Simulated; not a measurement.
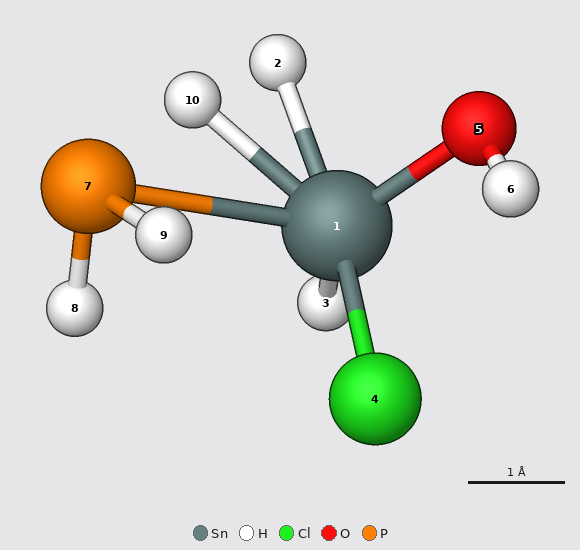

*The input geometry (ball-and-stick view, seen at a tilt; atoms are numbered from 1 in the order of the input). Sticks mark near contacts.*

Bond lengths as drawn: Cl–Sn 2.42 Å, H–O 0.99 Å, H–P 1.44 Å, H–Sn 1.71 to 2.00 Å, O–Sn 1.97 Å and P–Sn 2.82 Å.

## Run report: SnPH$_{6}$ClO, molecular dynamics (part 1 of 3)

- system: SnPH$_{6}$ClO
- method: RKS LDA/def2-SVP

It belongs to a series of runs on one base structure; here: dynamics from the highest image of the converged band. Figures and captions count atoms from 1; the log counts them from 0 in places.

Output
```
Engine: dft, aarch64-unknown-linux-gnu
Functional definition: SPW92
  exchange = slater_x
  correlation = pw_c
1184 factors; their error is unknown
mean field evaluation 1: about -29670.6692 eV, gradient 5.9e1 eV
mean field evaluation 2: about -29562.4076 eV, gradient 1.8e2 eV
mean field evaluation 4: about -29676.2492 eV, gradient 2.0e1 eV
mean field evaluation 8: about -29677.4655 eV, gradient 2.5e-1 eV
mean field evaluation 16: about -29677.4409 eV, gradient 6.1e-4 eV
mean field -29677.44088979 eV, -1090.6258366078 hartree, gradient 4.5e-5 eV, S^2 0.000000; 0 other end points of the search recorded, 0 dependent functions left out
the calculation of the forces begins
reference -29677.44092668 eV, -1090.6258379634 hartree; 34, 34 occupied and 72, 72 virtual orbitals, 1184 factors
md step     0: t =     0.00 fs  T =   300.0 K  F+E_penalty+E_count = -29677.44088979 eV  E_kin = 0.310224 eV  conserved = -29677.13066579 eV  (28 SCF iters)
these checks for a lower state are left out or cut short: starts, cluster_reference, orbital_swaps, neighbouring_geometries, increment
1184 factors; their error is unknown
mean field -29677.43075706 eV, -1090.6254642370 hartree, gradient 2.2e-5 eV, S^2 0.000000; 0 other end points of the search recorded, 0 dependent functions left out
the calculation of the forces begins
reference -29677.43079394 eV, -1090.6254655922 hartree; 34, 34 occupied and 72, 72 virtual orbitals, 1184 factors
md step     1: t =     0.50 fs  T =   290.3 K  F+E_penalty+E_count = -29677.43075706 eV  E_kin = 0.300179 eV  conserved = -29677.13057844 eV  (30 SCF iters)
[... from here on the SCF iterations and repeated set-up lines of each step are left out, up to the last step ...]
md step     2: t =     1.00 fs  T =   265.3 K  F+E_penalty+E_count = -29677.40418812 eV  E_kin = 0.274359 eV  conserved = -29677.12982866 eV  (30 SCF iters)
md step     3: t =     1.50 fs  T =   236.7 K  F+E_penalty+E_count = -29677.37352502 eV  E_kin = 0.244795 eV  conserved = -29677.12873039 eV  (30 SCF iters)
md step     4: t =     2.00 fs  T =   220.3 K  F+E_penalty+E_count = -29677.35579771 eV  E_kin = 0.227772 eV  conserved = -29677.12802549 eV  (30 SCF iters)
md step     5: t =     2.50 fs  T =   225.8 K  F+E_penalty+E_count = -29677.36171099 eV  E_kin = 0.233449 eV  conserved = -29677.12826201 eV  (30 SCF iters)
md step     6: t =     3.00 fs  T =   250.0 K  F+E_penalty+E_count = -29677.38777378 eV  E_kin = 0.258563 eV  conserved = -29677.12921032 eV  (30 SCF iters)
md step     7: t =     3.50 fs  T =   279.9 K  F+E_penalty+E_count = -29677.41957298 eV  E_kin = 0.289449 eV  conserved = -29677.13012358 eV  (30 SCF iters)
md step     8: t =     4.00 fs  T =   301.9 K  F+E_penalty+E_count = -29677.44264875 eV  E_kin = 0.312179 eV  conserved = -29677.13046937 eV  (30 SCF iters)
md step     9: t =     4.50 fs  T =   310.0 K  F+E_penalty+E_count = -29677.45074624 eV  E_kin = 0.320516 eV  conserved = -29677.13022999 eV  (30 SCF iters)
md step    10: t =     5.00 fs  T =   306.5 K  F+E_penalty+E_count = -29677.44668170 eV  E_kin = 0.316997 eV  conserved = -29677.12968488 eV  (29 SCF iters)
md step    11: t =     5.50 fs  T =   299.1 K  F+E_penalty+E_count = -29677.43845303 eV  E_kin = 0.309325 eV  conserved = -29677.12912818 eV  (29 SCF iters)
md step    12: t =     6.00 fs  T =   295.9 K  F+E_penalty+E_count = -29677.43474065 eV  E_kin = 0.305995 eV  conserved = -29677.12874614 eV  (29 SCF iters)
md step    13: t =     6.50 fs  T =   302.9 K  F+E_penalty+E_count = -29677.44183984 eV  E_kin = 0.313216 eV  conserved = -29677.12862362 eV  (29 SCF iters)
md step    14: t =     7.00 fs  T =   322.4 K  F+E_penalty+E_count = -29677.46214845 eV  E_kin = 0.333367 eV  conserved = -29677.12878106 eV  (29 SCF iters)
md step    15: t =     7.50 fs  T =   352.5 K  F+E_penalty+E_count = -29677.49372654 eV  E_kin = 0.364525 eV  conserved = -29677.12920117 eV  (29 SCF iters)
md step    16: t =     8.00 fs  T =   387.6 K  F+E_penalty+E_count = -29677.53058035 eV  E_kin = 0.400759 eV  conserved = -29677.12982168 eV  (29 SCF iters)
md step    17: t =     8.50 fs  T =   418.9 K  F+E_penalty+E_count = -29677.56373261 eV  E_kin = 0.433222 eV  conserved = -29677.13051022 eV  (29 SCF iters)
md step    18: t =     9.00 fs  T =   437.5 K  F+E_penalty+E_count = -29677.58344261 eV  E_kin = 0.452408 eV  conserved = -29677.13103427 eV  (27 SCF iters)
md step    19: t =     9.50 fs  T =   437.0 K  F+E_penalty+E_count = -29677.58292325 eV  E_kin = 0.451844 eV  conserved = -29677.13107932 eV  (29 SCF iters)
md step    20: t =    10.00 fs  T =   418.4 K  F+E_penalty+E_count = -29677.56307076 eV  E_kin = 0.432669 eV  conserved = -29677.13040178 eV  (27 SCF iters)
md step    21: t =    10.50 fs  T =   393.2 K  F+E_penalty+E_count = -29677.53573138 eV  E_kin = 0.406603 eV  conserved = -29677.12912837 eV  (27 SCF iters)
md step    22: t =    11.00 fs  T =   380.3 K  F+E_penalty+E_count = -29677.52116461 eV  E_kin = 0.393222 eV  conserved = -29677.12794228 eV  (27 SCF iters)
md step    23: t =    11.50 fs  T =   396.3 K  F+E_penalty+E_count = -29677.53754969 eV  E_kin = 0.409846 eV  conserved = -29677.12770334 eV  (27 SCF iters)
md step    24: t =    12.00 fs  T =   444.7 K  F+E_penalty+E_count = -29677.58846980 eV  E_kin = 0.459830 eV  conserved = -29677.12863959 eV  (27 SCF iters)
md step    25: t =    12.50 fs  T =   512.1 K  F+E_penalty+E_count = -29677.65968336 eV  E_kin = 0.529593 eV  conserved = -29677.13009010 eV  (28 SCF iters)
md step    26: t =    13.00 fs  T =   577.8 K  F+E_penalty+E_count = -29677.72865606 eV  E_kin = 0.597483 eV  conserved = -29677.13117305 eV  (28 SCF iters)
md step    27: t =    13.50 fs  T =   624.9 K  F+E_penalty+E_count = -29677.77768822 eV  E_kin = 0.646207 eV  conserved = -29677.13148144 eV  (28 SCF iters)
md step    28: t =    14.00 fs  T =   647.4 K  F+E_penalty+E_count = -29677.80058391 eV  E_kin = 0.669449 eV  conserved = -29677.13113447 eV  (28 SCF iters)
md step    29: t =    14.50 fs  T =   648.9 K  F+E_penalty+E_count = -29677.80145992 eV  E_kin = 0.670996 eV  conserved = -29677.13046402 eV  (28 SCF iters)
md step    30: t =    15.00 fs  T =   638.4 K  F+E_penalty+E_count = -29677.78993729 eV  E_kin = 0.660171 eV  conserved = -29677.12976629 eV  (28 SCF iters)
md step    31: t =    15.50 fs  T =   626.0 K  F+E_penalty+E_count = -29677.77651053 eV  E_kin = 0.647285 eV  conserved = -29677.12922586 eV  (28 SCF iters)
md step    32: t =    16.00 fs  T =   619.4 K  F+E_penalty+E_count = -29677.76948228 eV  E_kin = 0.640548 eV  conserved = -29677.12893450 eV  (28 SCF iters)
md step    33: t =    16.50 fs  T =   623.2 K  F+E_penalty+E_count = -29677.77335075 eV  E_kin = 0.644424 eV  conserved = -29677.12892627 eV  (28 SCF iters)
md step    34: t =    17.00 fs  T =   637.3 K  F+E_penalty+E_count = -29677.78818018 eV  E_kin = 0.658983 eV  conserved = -29677.12919713 eV  (28 SCF iters)
md step    35: t =    17.50 fs  T =   657.6 K  F+E_penalty+E_count = -29677.80969660 eV  E_kin = 0.680001 eV  conserved = -29677.12969555 eV  (28 SCF iters)
md step    36: t =    18.00 fs  T =   676.9 K  F+E_penalty+E_count = -29677.83025694 eV  E_kin = 0.699972 eV  conserved = -29677.13028459 eV  (28 SCF iters)
md step    37: t =    18.50 fs  T =   687.1 K  F+E_penalty+E_count = -29677.84117899 eV  E_kin = 0.710466 eV  conserved = -29677.13071285 eV  (27 SCF iters)
md step    38: t =    19.00 fs  T =   682.8 K  F+E_penalty+E_count = -29677.83673596 eV  E_kin = 0.706074 eV  conserved = -29677.13066226 eV  (27 SCF iters)
md step    39: t =    19.50 fs  T =   666.1 K  F+E_penalty+E_count = -29677.81882246 eV  E_kin = 0.688852 eV  conserved = -29677.12997011 eV  (27 SCF iters)
md step    40: t =    20.00 fs  T =   647.9 K  F+E_penalty+E_count = -29677.79887620 eV  E_kin = 0.669938 eV  conserved = -29677.12893858 eV  (27 SCF iters)
md step    41: t =    20.50 fs  T =   642.6 K  F+E_penalty+E_count = -29677.79283923 eV  E_kin = 0.664518 eV  conserved = -29677.12832076 eV  (29 SCF iters)
md step    42: t =    21.00 fs  T =   658.8 K  F+E_penalty+E_count = -29677.80997644 eV  E_kin = 0.681285 eV  conserved = -29677.12869149 eV  (27 SCF iters)
md step    43: t =    21.50 fs  T =   691.3 K  F+E_penalty+E_count = -29677.84464554 eV  E_kin = 0.714821 eV  conserved = -29677.12982480 eV  (28 SCF iters)
md step    44: t =    22.00 fs  T =   723.9 K  F+E_penalty+E_count = -29677.87954725 eV  E_kin = 0.748611 eV  conserved = -29677.13093634 eV  (28 SCF iters)
md step    45: t =    22.50 fs  T =   740.5 K  F+E_penalty+E_count = -29677.89716433 eV  E_kin = 0.765726 eV  conserved = -29677.13143807 eV  (28 SCF iters)
md step    46: t =    23.00 fs  T =   732.6 K  F+E_penalty+E_count = -29677.88887066 eV  E_kin = 0.757612 eV  conserved = -29677.13125855 eV  (28 SCF iters)
md step    47: t =    23.50 fs  T =   702.1 K  F+E_penalty+E_count = -29677.85661890 eV  E_kin = 0.725984 eV  conserved = -29677.13063464 eV  (28 SCF iters)
md step    48: t =    24.00 fs  T =   657.5 K  F+E_penalty+E_count = -29677.80969778 eV  E_kin = 0.679865 eV  conserved = -29677.12983255 eV  (28 SCF iters)
md step    49: t =    24.50 fs  T =   610.7 K  F+E_penalty+E_count = -29677.76059122 eV  E_kin = 0.631544 eV  conserved = -29677.12904722 eV  (28 SCF iters)
md step    50: t =    25.00 fs  T =   573.7 K  F+E_penalty+E_count = -29677.72169568 eV  E_kin = 0.593269 eV  conserved = -29677.12842689 eV  (28 SCF iters)
md step    51: t =    25.50 fs  T =   555.7 K  F+E_penalty+E_count = -29677.70276900 eV  E_kin = 0.574659 eV  conserved = -29677.12811023 eV  (27 SCF iters)
md step    52: t =    26.00 fs  T =   561.3 K  F+E_penalty+E_count = -29677.70868223 eV  E_kin = 0.580468 eV  conserved = -29677.12821421 eV  (27 SCF iters)
md step    53: t =    26.50 fs  T =   588.8 K  F+E_penalty+E_count = -29677.73767821 eV  E_kin = 0.608903 eV  conserved = -29677.12877530 eV  (28 SCF iters)
md step    54: t =    27.00 fs  T =   629.8 K  F+E_penalty+E_count = -29677.78098333 eV  E_kin = 0.651299 eV  conserved = -29677.12968457 eV  (28 SCF iters)
md step    55: t =    27.50 fs  T =   671.2 K  F+E_penalty+E_count = -29677.82470361 eV  E_kin = 0.694046 eV  conserved = -29677.13065715 eV  (28 SCF iters)
md step    56: t =    28.00 fs  T =   699.3 K  F+E_penalty+E_count = -29677.85437229 eV  E_kin = 0.723094 eV  conserved = -29677.13127835 eV  (28 SCF iters)
md step    57: t =    28.50 fs  T =   706.0 K  F+E_penalty+E_count = -29677.86128771 eV  E_kin = 0.730110 eV  conserved = -29677.13117779 eV  (28 SCF iters)
md step    58: t =    29.00 fs  T =   693.8 K  F+E_penalty+E_count = -29677.84781414 eV  E_kin = 0.717474 eV  conserved = -29677.13034042 eV  (28 SCF iters)
md step    59: t =    29.50 fs  T =   674.8 K  F+E_penalty+E_count = -29677.82708291 eV  E_kin = 0.697766 eV  conserved = -29677.12931677 eV  (28 SCF iters)
md step    60: t =    30.00 fs  T =   663.0 K  F+E_penalty+E_count = -29677.81453997 eV  E_kin = 0.685643 eV  conserved = -29677.12889676 eV  (28 SCF iters)
md step    61: t =    30.50 fs  T =   664.5 K  F+E_penalty+E_count = -29677.81646076 eV  E_kin = 0.687106 eV  conserved = -29677.12935482 eV  (28 SCF iters)
md step    62: t =    31.00 fs  T =   672.9 K  F+E_penalty+E_count = -29677.82599776 eV  E_kin = 0.695817 eV  conserved = -29677.13018027 eV  (29 SCF iters)
md step    63: t =    31.50 fs  T =   676.7 K  F+E_penalty+E_count = -29677.83044299 eV  E_kin = 0.699779 eV  conserved = -29677.13066434 eV  (28 SCF iters)
md step    64: t =    32.00 fs  T =   668.4 K  F+E_penalty+E_count = -29677.82169234 eV  E_kin = 0.691169 eV  conserved = -29677.13052339 eV  (28 SCF iters)
md step    65: t =    32.50 fs  T =   648.9 K  F+E_penalty+E_count = -29677.80095156 eV  E_kin = 0.671025 eV  conserved = -29677.12992664 eV  (28 SCF iters)
md step    66: t =    33.00 fs  T =   626.1 K  F+E_penalty+E_count = -29677.77667658 eV  E_kin = 0.647478 eV  conserved = -29677.12919840 eV  (28 SCF iters)
md step    67: t =    33.50 fs  T =   610.4 K  F+E_penalty+E_count = -29677.75979671 eV  E_kin = 0.631201 eV  conserved = -29677.12859608 eV  (26 SCF iters)
md step    68: t =    34.00 fs  T =   610.6 K  F+E_penalty+E_count = -29677.75962230 eV  E_kin = 0.631364 eV  conserved = -29677.12825817 eV  (26 SCF iters)
md step    69: t =    34.50 fs  T =   631.7 K  F+E_penalty+E_count = -29677.78147434 eV  E_kin = 0.653239 eV  conserved = -29677.12823548 eV  (26 SCF iters)
md step    70: t =    35.00 fs  T =   674.2 K  F+E_penalty+E_count = -29677.82572217 eV  E_kin = 0.697192 eV  conserved = -29677.12853000 eV  (26 SCF iters)
md step    71: t =    35.50 fs  T =   733.6 K  F+E_penalty+E_count = -29677.88768335 eV  E_kin = 0.758569 eV  conserved = -29677.12911470 eV  (26 SCF iters)
md step    72: t =    36.00 fs  T =   800.9 K  F+E_penalty+E_count = -29677.95811094 eV  E_kin = 0.828188 eV  conserved = -29677.12992286 eV  (28 SCF iters)
md step    73: t =    36.50 fs  T =   864.1 K  F+E_penalty+E_count = -29678.02440902 eV  E_kin = 0.893596 eV  conserved = -29677.13081324 eV  (28 SCF iters)
md step    74: t =    37.00 fs  T =   910.5 K  F+E_penalty+E_count = -29678.07305094 eV  E_kin = 0.941514 eV  conserved = -29677.13153659 eV  (28 SCF iters)
md step    75: t =    37.50 fs  T =   930.1 K  F+E_penalty+E_count = -29678.09359746 eV  E_kin = 0.961838 eV  conserved = -29677.13175976 eV  (28 SCF iters)
md step    76: t =    38.00 fs  T =   921.1 K  F+E_penalty+E_count = -29678.08370009 eV  E_kin = 0.952459 eV  conserved = -29677.13124124 eV  (28 SCF iters)
md step    77: t =    38.50 fs  T =   891.8 K  F+E_penalty+E_count = -29678.05232473 eV  E_kin = 0.922200 eV  conserved = -29677.13012466 eV  (28 SCF iters)
md step    78: t =    39.00 fs  T =   858.8 K  F+E_penalty+E_count = -29678.01707139 eV  E_kin = 0.888036 eV  conserved = -29677.12903507 eV  (27 SCF iters)
md step    79: t =    39.50 fs  T =   837.5 K  F+E_penalty+E_count = -29677.99471000 eV  E_kin = 0.866070 eV  conserved = -29677.12863988 eV  (27 SCF iters)
md step    80: t =    40.00 fs  T =   834.0 K  F+E_penalty+E_count = -29677.99145236 eV  E_kin = 0.862428 eV  conserved = -29677.12902410 eV  (27 SCF iters)
md step    81: t =    40.50 fs  T =   843.2 K  F+E_penalty+E_count = -29678.00160261 eV  E_kin = 0.871913 eV  conserved = -29677.12968933 eV  (27 SCF iters)
md step    82: t =    41.00 fs  T =   855.4 K  F+E_penalty+E_count = -29678.01467378 eV  E_kin = 0.884540 eV  conserved = -29677.13013402 eV  (27 SCF iters)
md step    83: t =    41.50 fs  T =   863.4 K  F+E_penalty+E_count = -29678.02299484 eV  E_kin = 0.892775 eV  conserved = -29677.13022033 eV  (28 SCF iters)
md step    84: t =    42.00 fs  T =   864.7 K  F+E_penalty+E_count = -29678.02428584 eV  E_kin = 0.894218 eV  conserved = -29677.13006783 eV  (28 SCF iters)
md step    85: t =    42.50 fs  T =   861.1 K  F+E_penalty+E_count = -29678.02023639 eV  E_kin = 0.890412 eV  conserved = -29677.12982467 eV  (28 SCF iters)
md step    86: t =    43.00 fs  T =   855.5 K  F+E_penalty+E_count = -29678.01427969 eV  E_kin = 0.884702 eV  conserved = -29677.12957722 eV  (28 SCF iters)
md step    87: t =    43.50 fs  T =   851.7 K  F+E_penalty+E_count = -29678.01010132 eV  E_kin = 0.880732 eV  conserved = -29677.12936951 eV  (28 SCF iters)
md step    88: t =    44.00 fs  T =   852.5 K  F+E_penalty+E_count = -29678.01078973 eV  E_kin = 0.881550 eV  conserved = -29677.12924004 eV  (28 SCF iters)
md step    89: t =    44.50 fs  T =   859.6 K  F+E_penalty+E_count = -29678.01815732 eV  E_kin = 0.888925 eV  conserved = -29677.12923268 eV  (28 SCF iters)
md step    90: t =    45.00 fs  T =   872.9 K  F+E_penalty+E_count = -29678.03206064 eV  E_kin = 0.902675 eV  conserved = -29677.12938554 eV  (28 SCF iters)
md step    91: t =    45.50 fs  T =   889.9 K  F+E_penalty+E_count = -29678.04989033 eV  E_kin = 0.920187 eV  conserved = -29677.12970360 eV  (28 SCF iters)
md step    92: t =    46.00 fs  T =   905.7 K  F+E_penalty+E_count = -29678.06664881 eV  E_kin = 0.936531 eV  conserved = -29677.13011823 eV  (28 SCF iters)
md step    93: t =    46.50 fs  T =   914.6 K  F+E_penalty+E_count = -29678.07618246 eV  E_kin = 0.945727 eV  conserved = -29677.13045595 eV  (27 SCF iters)
md step    94: t =    47.00 fs  T =   912.4 K  F+E_penalty+E_count = -29678.07396791 eV  E_kin = 0.943508 eV  conserved = -29677.13045994 eV  (27 SCF iters)
md step    95: t =    47.50 fs  T =   900.3 K  F+E_penalty+E_count = -29678.06093571 eV  E_kin = 0.930996 eV  conserved = -29677.12993959 eV  (27 SCF iters)
```

A run of the LDA/def2-SVP dynamics calculation behind this (10 atoms in its input) took 4.6 min of wall time on 2 threads of Arm Neoverse V2, with a peak memory of 0.14 GiB. Launch command: `dft run input.yaml --threads 2 --pin off --max-ram 3072MiB --backend cpu --events-out ev --progress --plain --runs-dir out`. The host was shared with other jobs. The program was a development build.
